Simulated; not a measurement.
# Ga42Al6O72: geometry relaxation (part 1 of 3)

- system: Ga42Al6O72 (120 atoms in the cell)
- method: DFT, PBEsol, PAW, plane waves

The structure was built on a prototype by a generator; it need not be a known phase.

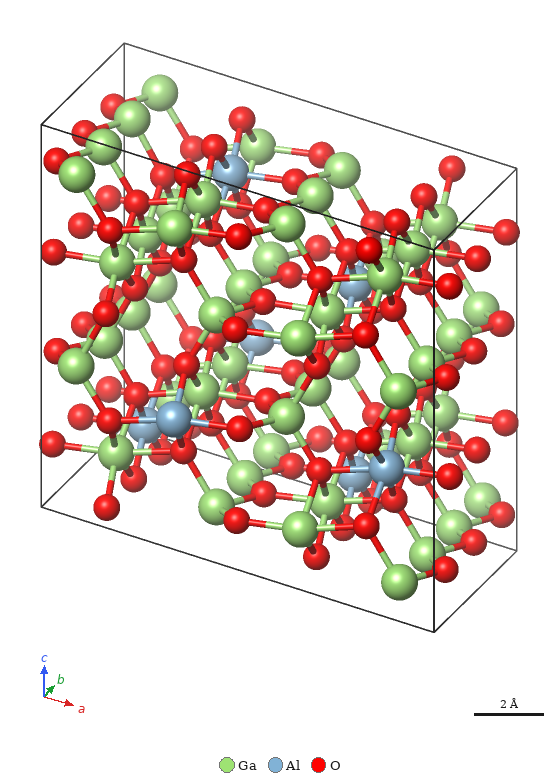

The structure as given in the input (ball-and-stick view of the cell of the calculation, seen slightly off an axis). An atom can appear more than once, as a periodic image.

### The input
```yaml
crystal:
  lattice:
    - [12.221680, 0.000000, -0.002817]
    - [0.000000, 9.095652, 0.000000]
    - [-2.751713, 0.000000, 11.247136]
  atoms:
    - { symbol: Ga, position: [0.411339, 0.166800, 0.099608] }
    - { symbol: Ga, position: [0.411023, 0.169071, 0.600880] }
    - { symbol: Ga, position: [0.413702, 0.498474, 0.104821] }
    - { symbol: Ga, position: [0.410412, 0.500917, 0.601376] }
    - { symbol: Ga, position: [0.409882, 0.835067, 0.102078] }
    - { symbol: Ga, position: [0.408742, 0.834224, 0.602333] }
    - { symbol: Ga, position: [0.155752, 0.166737, 0.157434] }
    - { symbol: Ga, position: [0.158212, 0.169381, 0.655164] }
    - { symbol: Ga, position: [0.158738, 0.501629, 0.656999] }
    - { symbol: Ga, position: [0.159202, 0.834606, 0.155925] }
    - { symbol: Ga, position: [0.161174, 0.832196, 0.659734] }
    - { symbol: Ga, position: [0.087546, 0.005760, 0.396129] }
    - { symbol: Ga, position: [0.089919, 0.003437, 0.898296] }
    - { symbol: Ga, position: [0.091849, 0.329891, 0.395623] }
    - { symbol: Ga, position: [0.088189, 0.335800, 0.898927] }
    - { symbol: Ga, position: [0.091012, 0.666465, 0.397060] }
    - { symbol: Ga, position: [0.090774, 0.667055, 0.902472] }
    - { symbol: Ga, position: [0.912148, 0.001231, 0.102205] }
    - { symbol: Ga, position: [0.909095, 0.001283, 0.600610] }
    - { symbol: Ga, position: [0.912266, 0.335529, 0.102494] }
    - { symbol: Ga, position: [0.911475, 0.331558, 0.602354] }
    - { symbol: Ga, position: [0.911052, 0.665706, 0.101617] }
    - { symbol: Ga, position: [0.911349, 0.664606, 0.602254] }
    - { symbol: Ga, position: [0.659703, 0.000585, 0.157931] }
    - { symbol: Ga, position: [0.655891, 0.997747, 0.657043] }
    - { symbol: Ga, position: [0.658736, 0.333855, 0.159167] }
    - { symbol: Ga, position: [0.658785, 0.331711, 0.655487] }
    - { symbol: Ga, position: [0.340592, 0.998368, 0.840831] }
    - { symbol: Ga, position: [0.338962, 0.330655, 0.344329] }
    - { symbol: Ga, position: [0.342633, 0.333507, 0.845487] }
    - { symbol: Ga, position: [0.340528, 0.669200, 0.341399] }
    - { symbol: Ga, position: [0.589660, 0.165239, 0.395055] }
    - { symbol: Ga, position: [0.591692, 0.163103, 0.899459] }
    - { symbol: Ga, position: [0.587131, 0.497111, 0.397042] }
    - { symbol: Ga, position: [0.592203, 0.499914, 0.901692] }
    - { symbol: Ga, position: [0.588471, 0.838086, 0.393959] }
    - { symbol: Ga, position: [0.590739, 0.833025, 0.896256] }
    - { symbol: Ga, position: [0.840430, 0.167153, 0.844194] }
    - { symbol: Ga, position: [0.843723, 0.497957, 0.343365] }
    - { symbol: Ga, position: [0.840115, 0.502682, 0.843703] }
    - { symbol: Ga, position: [0.842838, 0.834520, 0.344646] }
    - { symbol: Ga, position: [0.838581, 0.834619, 0.841826] }
    - { symbol: Al, position: [0.159414, 0.499836, 0.159368] }
    - { symbol: Al, position: [0.656968, 0.667866, 0.158457] }
    - { symbol: Al, position: [0.658091, 0.664904, 0.658637] }
    - { symbol: Al, position: [0.338259, 0.999760, 0.340533] }
    - { symbol: Al, position: [0.341974, 0.666751, 0.843920] }
    - { symbol: Al, position: [0.845392, 0.162946, 0.343979] }
    - { symbol: O, position: [0.335006, 0.164002, 0.446264] }
    - { symbol: O, position: [0.335717, 0.169739, 0.943221] }
    - { symbol: O, position: [0.332337, 0.500394, 0.442447] }
    - { symbol: O, position: [0.335361, 0.496812, 0.944939] }
    - { symbol: O, position: [0.335174, 0.837475, 0.443874] }
    - { symbol: O, position: [0.335111, 0.834425, 0.944906] }
    - { symbol: O, position: [0.326549, 0.169020, 0.217777] }
    - { symbol: O, position: [0.328427, 0.164546, 0.719392] }
    - { symbol: O, position: [0.326717, 0.503910, 0.218846] }
    - { symbol: O, position: [0.325953, 0.498600, 0.715760] }
    - { symbol: O, position: [0.324177, 0.835741, 0.219055] }
    - { symbol: O, position: [0.327298, 0.833645, 0.717648] }
    - { symbol: O, position: [0.005446, 0.164024, 0.374334] }
    - { symbol: O, position: [0.004907, 0.163397, 0.871732] }
    - { symbol: O, position: [0.003596, 0.501722, 0.371098] }
    - { symbol: O, position: [0.005433, 0.499842, 0.872453] }
    - { symbol: O, position: [0.005661, 0.833295, 0.372046] }
    - { symbol: O, position: [0.007853, 0.836582, 0.870430] }
    - { symbol: O, position: [0.166879, 0.999019, 0.053706] }
    - { symbol: O, position: [0.164902, 0.998164, 0.559917] }
    - { symbol: O, position: [0.164732, 0.335134, 0.056001] }
    - { symbol: O, position: [0.167707, 0.335156, 0.555857] }
    - { symbol: O, position: [0.164532, 0.664343, 0.055757] }
    - { symbol: O, position: [0.161669, 0.665382, 0.549119] }
    - { symbol: O, position: [0.832386, 0.004013, 0.446293] }
    - { symbol: O, position: [0.833931, 0.004229, 0.943679] }
    - { symbol: O, position: [0.836738, 0.332581, 0.445377] }
    - { symbol: O, position: [0.834578, 0.336079, 0.947214] }
    - { symbol: O, position: [0.832908, 0.664826, 0.444005] }
    - { symbol: O, position: [0.834674, 0.662245, 0.944137] }
    - { symbol: O, position: [0.173830, 0.000885, 0.282275] }
    - { symbol: O, position: [0.175842, 0.999669, 0.781061] }
    - { symbol: O, position: [0.173646, 0.328061, 0.279280] }
    - { symbol: O, position: [0.173452, 0.332272, 0.781207] }
    - { symbol: O, position: [0.172875, 0.665769, 0.279092] }
    - { symbol: O, position: [0.170334, 0.664907, 0.779368] }
    - { symbol: O, position: [0.827500, 0.000755, 0.221912] }
    - { symbol: O, position: [0.824780, 0.003577, 0.719051] }
    - { symbol: O, position: [0.829513, 0.328656, 0.221698] }
    - { symbol: O, position: [0.826306, 0.331357, 0.719010] }
    - { symbol: O, position: [0.824706, 0.669221, 0.217791] }
    - { symbol: O, position: [0.825100, 0.664796, 0.717600] }
    - { symbol: O, position: [0.498351, 0.998073, 0.128373] }
    - { symbol: O, position: [0.493829, 0.000477, 0.625588] }
    - { symbol: O, position: [0.496615, 0.331850, 0.126260] }
    - { symbol: O, position: [0.494724, 0.332223, 0.628489] }
    - { symbol: O, position: [0.497716, 0.665426, 0.128400] }
    - { symbol: O, position: [0.492275, 0.668115, 0.625924] }
    - { symbol: O, position: [0.505484, 0.999261, 0.370468] }
    - { symbol: O, position: [0.503491, 0.995888, 0.872980] }
    - { symbol: O, position: [0.505773, 0.333455, 0.372007] }
    - { symbol: O, position: [0.502751, 0.331864, 0.870114] }
    - { symbol: O, position: [0.503085, 0.670454, 0.372830] }
    - { symbol: O, position: [0.506759, 0.661917, 0.875614] }
    - { symbol: O, position: [0.665286, 0.167737, 0.052368] }
    - { symbol: O, position: [0.667276, 0.166154, 0.552077] }
    - { symbol: O, position: [0.663329, 0.499870, 0.056593] }
    - { symbol: O, position: [0.664345, 0.502110, 0.550084] }
    - { symbol: O, position: [0.663622, 0.830561, 0.055652] }
    - { symbol: O, position: [0.665557, 0.833087, 0.553655] }
    - { symbol: O, position: [0.673343, 0.166647, 0.280450] }
    - { symbol: O, position: [0.675107, 0.166768, 0.780971] }
    - { symbol: O, position: [0.673787, 0.498678, 0.282379] }
    - { symbol: O, position: [0.677077, 0.500262, 0.783285] }
    - { symbol: O, position: [0.674150, 0.837643, 0.282245] }
    - { symbol: O, position: [0.670368, 0.835972, 0.781571] }
    - { symbol: O, position: [0.993816, 0.165086, 0.127282] }
    - { symbol: O, position: [0.996435, 0.166416, 0.629833] }
    - { symbol: O, position: [0.996041, 0.497571, 0.128070] }
    - { symbol: O, position: [0.995764, 0.501030, 0.627445] }
    - { symbol: O, position: [0.996865, 0.832129, 0.129273] }
    - { symbol: O, position: [0.995820, 0.829815, 0.628769] }
  symmetry: { detect: false }
kpoints:
  mp_grid: { grid: [1, 1, 1], shift: [0.25, 0.25, 0.25] }
hamiltonian:
  xc: pbesol
scf:
  occupations: { method: fermi_dirac, width: 0.01 }
relax:
  f_tol: 0.03
  max_steps: 80
  escape_saddle: false
  adjacent_minimum: "off"
  cell: { fix: [alpha, beta, gamma] }
output:
  forces: true
  eigenvalues: true
  populations: true
```

Launched with:
```bash
dft run in.yaml --threads 4 --pin off --max-ram 42750MiB --runs-dir r --events-out ev --progress --plain --backend cuda --devices 0, --max-vram 37GiB
```

### What the program printed
```
Pseudopotentials: kind: paw
Functional definition: PBEsol
  exchange = pbesol_x
  correlation = pbesol_c
Crystal: 120 atoms, lattice volume = 1250.208 Å³
Basis set: ecut = 420 eV, 24481 PW (Γ), exchange–correlation on 180×128×160 points (8 copies of the dense FFT grid, shifted against one another)
Bands: 618, of which v1, the nominal top of the filled ones, is band 498 counted from 1 (497 counted from 0)
Symmetry: 1 space group operations
k-points: 1
Non-local potential: Ga, projectors of the file, l = 0: 2, l = 1: 2, l = 2: 3, l = 3: 1
Non-local potential: Al, projectors of the file, l = 0: 2, l = 1: 2, l = 2: 1
Non-local potential: O, projectors of the file, l = 0: 2, l = 1: 2, l = 2: 1
PAW form: soft (Blöchl's): semilocal exchange-correlation on the pseudo side does not see the compensation charge
PAW frozen core: Ga, regenerated for the run's functional, and the local potential with it (the file was generated under x = pbe(κ = 0.804, μ = 0.2195149727645171), c = pbe(β = 0.06672455060314922))
PAW frozen core: Al, regenerated for the run's functional, and the local potential with it (the file was generated under x = pbe(κ = 0.804, μ = 0.2195149727645171), c = pbe(β = 0.06672455060314922))
PAW frozen core: O, regenerated for the run's functional, and the local potential with it (the file was generated under x = pbe(κ = 0.804, μ = 0.2195149727645171), c = pbe(β = 0.06672455060314922))
PAW one-centre angular grid: Ga, 590 points (default); XC on 64 Gauss nodes
PAW one-centre angular grid: Al, 110 points (default); XC on 64 Gauss nodes
PAW one-centre angular grid: O, 110 points (default); XC on 64 Gauss nodes
Initial density: superposition of atomic densities (neutral atoms: chi_scale 0, normalization atom), corrected by the library's trained network
Initial wavefunctions: pseudopotential atomic-orbital guess
Functional: x = pbesol(κ = 0.804, μ = 0.12345679012345678), c = pbesol(β = 0.046)
SCF iter   1: F=—  HF=-200805.510447 eV  |F-HF|=—  |Δ(HF+E_count)|=         —  Δρ=1.61e-2  dr2=2.53e0  ethr=1.77e-3  ⟨swp⟩=6.0  Hψ=2345  notcnv=0  defer=10
preconditioner: auto → Resta (q_TF=auto, 2.627 Å⁻¹)  ε∞=4.6  [insulator: Δε(μ)=3.255 eV  Ē_g=17.549 eV  σ=0.010 eV  W_gap=1.00  n_scr=376 (ndim 8)  ℏωp=33.1 eV  f_vac=0.009  D(μ)=0.00/eV (n_scr^D=0)  ε∞_Penn≈4.6]
SCF iter   2: F=—  HF=-200804.854361 eV  |F-HF|=—  |Δ(HF+E_count)|=   6.56e-1  Δρ=5.30e-3  dr2=3.36e-1  ethr=2.55e-4  ⟨swp⟩=2.0  Hψ=786  notcnv=0  defer=116
SCF iter   3: F=—  HF=-200804.777100 eV  |F-HF|=—  |Δ(HF+E_count)|=   7.73e-2  Δρ=1.24e-3  dr2=1.01e-2  ethr=3.37e-5  ⟨swp⟩=2.0  Hψ=1000  notcnv=0  defer=116
SCF iter   4: F=—  HF=-200804.778716 eV  |F-HF|=—  |Δ(HF+E_count)|=   1.62e-3  Δρ=4.09e-4  dr2=2.11e-3  ethr=1.02e-6  ⟨swp⟩=3.0  Hψ=1210  notcnv=0  defer=116
SCF iter   5: F=—  HF=-200804.774226 eV  |F-HF|=—  |Δ(HF+E_count)|=   4.49e-3  Δρ=1.01e-4  dr2=1.45e-4  ethr=2.11e-7  ⟨swp⟩=2.0  Hψ=928  notcnv=0  defer=116
SCF iter   6: F=—  HF=-200804.778125 eV  |F-HF|=—  |Δ(HF+E_count)|=   3.90e-3  Δρ=4.81e-5  dr2=2.42e-5  ethr=1.45e-8  ⟨swp⟩=2.0  Hψ=1000  notcnv=0  defer=116
SCF iter   7: F=—  HF=-200804.778484 eV  |F-HF|=—  |Δ(HF+E_count)|=   3.59e-4  Δρ=1.63e-5  dr2=2.84e-6  ethr=2.43e-9  ⟨swp⟩=2.0  Hψ=1000  notcnv=0  defer=116
SCF iter   8: F=—  HF=-200804.778483 eV  |F-HF|=—  |Δ(HF+E_count)|=   1.34e-6  Δρ=4.82e-6  dr2=3.89e-7  ethr=2.85e-10  ⟨swp⟩=2.0  Hψ=987  notcnv=0  defer=116
SCF iter   9: F=-200804.778483 eV  HF=-200804.778483 eV  |F-HF|=1.88e-8  |Δ(HF+E_count)|=   9.63e-9  Δρ=1.62e-6  dr2=4.57e-8  ethr=1.00e-11  ⟨swp⟩=12.0  Hψ=2796  notcnv=0
SCF 1 converged in 9 iterations: F = -200804.778483 eV  dr2 = 4.57e-8
  greatest PAW one-centre occupation: 0.998 electrons in one spin orbital (limit 2), on the Ga atom at site 27 (counted from 0), in its partial waves of l = 2
relax step   1: F+E_penalty+E_count = -200804.77848308 eV  Δ(F+E_penalty+E_count) = +0.000e0 eV  max|allowed force component| = 2.369e0 eV/Å  Δτ_max = 0.0000 Å  P = +0.717 GPa  Ω = 1250.208 Å³  fix = [alpha, beta, gamma]  reactions: alpha +0.052, beta -0.659, gamma -0.015 GPa/rad  (9 SCF iters, dr2 threshold 1.00e-7 eV, accepted)
Crystal: 120 atoms, lattice volume = 1250.856 Å³
Basis set: ecut = 420 eV, 24493 PW (Γ), exchange–correlation on 180×128×160 points (8 copies of the dense FFT grid, shifted against one another)
Initial density: handed on by an earlier stage of this run
Initial wavefunctions: those handed on with the density
iter 1 solved again at ethr=2.91e-5 eV; its pass at ethr=3.10e-3 eV (dr2=2.90e-1 eV) is discarded
SCF iter   1: F=—  HF=-200806.532469 eV  |F-HF|=—  |Δ(HF+E_count)|=         —  Δρ=7.80e-3  dr2=2.95e-1  ethr=2.91e-5  ⟨swp⟩=8.0  Hψ=2290  notcnv=0
preconditioner: auto → Resta (q_TF=auto, 2.627 Å⁻¹)  ε∞=4.5  [insulator: Δε(μ)=3.366 eV  Ē_g=17.591 eV  σ=0.010 eV  W_gap=1.00  n_scr=376 (ndim 8)  ℏωp=33.1 eV  f_vac=0.007  D(μ)=0.00/eV (n_scr^D=0)  ε∞_Penn≈4.5]
SCF iter   2: F=—  HF=-200806.463874 eV  |F-HF|=—  |Δ(HF+E_count)|=   6.86e-2  Δρ=3.87e-3  dr2=8.20e-2  ethr=2.91e-5  ⟨swp⟩=4.0  Hψ=748  notcnv=0
SCF iter   3: F=—  HF=-200806.442162 eV  |F-HF|=—  |Δ(HF+E_count)|=   2.17e-2  Δρ=3.75e-4  dr2=2.78e-3  ethr=8.23e-6  ⟨swp⟩=2.0  Hψ=1141  notcnv=0  defer=116
SCF iter   4: F=—  HF=-200806.446035 eV  |F-HF|=—  |Δ(HF+E_count)|=   3.87e-3  Δρ=2.27e-4  dr2=6.50e-4  ethr=2.79e-7  ⟨swp⟩=2.0  Hψ=930  notcnv=0  defer=116
SCF iter   5: F=—  HF=-200806.445518 eV  |F-HF|=—  |Δ(HF+E_count)|=   5.17e-4  Δρ=5.21e-5  dr2=8.55e-5  ethr=6.53e-8  ⟨swp⟩=2.0  Hψ=980  notcnv=0  defer=116
SCF iter   6: F=—  HF=-200806.445506 eV  |F-HF|=—  |Δ(HF+E_count)|=   1.24e-5  Δρ=2.24e-5  dr2=1.27e-5  ethr=1.20e-9  ⟨swp⟩=11.0  Hψ=3339  notcnv=0
SCF iter   7: F=-200806.445503 eV  HF=-200806.445505 eV  |F-HF|=1.61e-6  |Δ(HF+E_count)|=   9.46e-7  Δρ=8.08e-6  dr2=8.80e-7  ethr=1.20e-9  ⟨swp⟩=4.0  Hψ=2028  notcnv=0
SCF 2 converged in 7 iterations: F = -200806.445503 eV  dr2 = 8.80e-7
relax step   2: F+E_penalty+E_count = -200806.44550330 eV  Δ(F+E_penalty+E_count) = -1.667e0 eV  max|allowed force component| = 1.191e0 eV/Å  Δτ_max = 0.0676 Å  P = +0.033 GPa  Ω = 1250.856 Å³  energy of the carried Pulay correction = -3.300e-3 eV  fix = [alpha, beta, gamma]  reactions: alpha +0.053, beta -0.351, gamma -0.001 GPa/rad  (7 SCF iters, dr2 threshold 1.20e-5 eV, accepted)
Crystal: 120 atoms, lattice volume = 1248.366 Å³
Basis set: ecut = 420 eV, 24429 PW (Γ), exchange–correlation on 180×128×160 points (8 copies of the dense FFT grid, shifted against one another)
preconditioner: auto → Resta (q_TF=auto, 2.628 Å⁻¹)  ε∞=4.6  [insulator: Δε(μ)=3.337 eV  Ē_g=17.598 eV  σ=0.010 eV  W_gap=1.00  n_scr=372 (ndim 8)  ℏωp=33.2 eV  f_vac=0.006  D(μ)=0.00/eV (n_scr^D=0)  ε∞_Penn≈4.6]
relax step   3: F+E_penalty+E_count = -200807.14339692 eV  Δ(F+E_penalty+E_count) = -6.979e-1 eV  max|allowed force component| = 9.992e-2 eV/Å  Δτ_max = 0.0616 Å  P = -0.084 GPa  Ω = 1248.366 Å³  energy of the carried Pulay correction = +9.387e-3 eV  fix = [alpha, beta, gamma]  reactions: alpha +0.010, beta +0.097, gamma +0.016 GPa/rad  (7 SCF iters, dr2 threshold 1.20e-5 eV, accepted)
Crystal: 120 atoms, lattice volume = 1247.365 Å³
Basis set: ecut = 420 eV, 24405 PW (Γ), exchange–correlation on 180×128×160 points (8 copies of the dense FFT grid, shifted against one another)
preconditioner: auto → Resta (q_TF=auto, 2.628 Å⁻¹)  ε∞=4.6  [insulator: Δε(μ)=3.329 eV  Ē_g=17.601 eV  σ=0.010 eV  W_gap=1.00  n_scr=372 (ndim 8)  ℏωp=33.2 eV  f_vac=0.005  D(μ)=0.00/eV (n_scr^D=0)  ε∞_Penn≈4.6]
relax step   4: F+E_penalty+E_count = -200807.15560868 eV  Δ(F+E_penalty+E_count) = -1.221e-2 eV  max|allowed force component| = 2.369e-2 eV/Å  Δτ_max = 0.0143 Å  P = -0.045 GPa  Ω = 1247.365 Å³  energy of the carried Pulay correction = +1.450e-2 eV  fix = [alpha, beta, gamma]  reactions: alpha +0.006, beta +0.119, gamma +0.014 GPa/rad  (7 SCF iters, dr2 threshold 6.24e-7 eV, accepted)
Crystal: 120 atoms, lattice volume = 1247.140 Å³
Basis set: ecut = 420 eV, 24393 PW (Γ), exchange–correlation on 180×128×160 points (8 copies of the dense FFT grid, shifted against one another)
iter 1 solved again at ethr=3.15e-8 eV; its pass at ethr=3.10e-3 eV (dr2=3.14e-4 eV) is discarded
```

Timing: the run behind this (120 atoms in its input) took 17 s of wall time on one NVIDIA H100 GPU, with 4 threads of AMD EPYC 7R13. The host was shared with other jobs. The program was a development build.
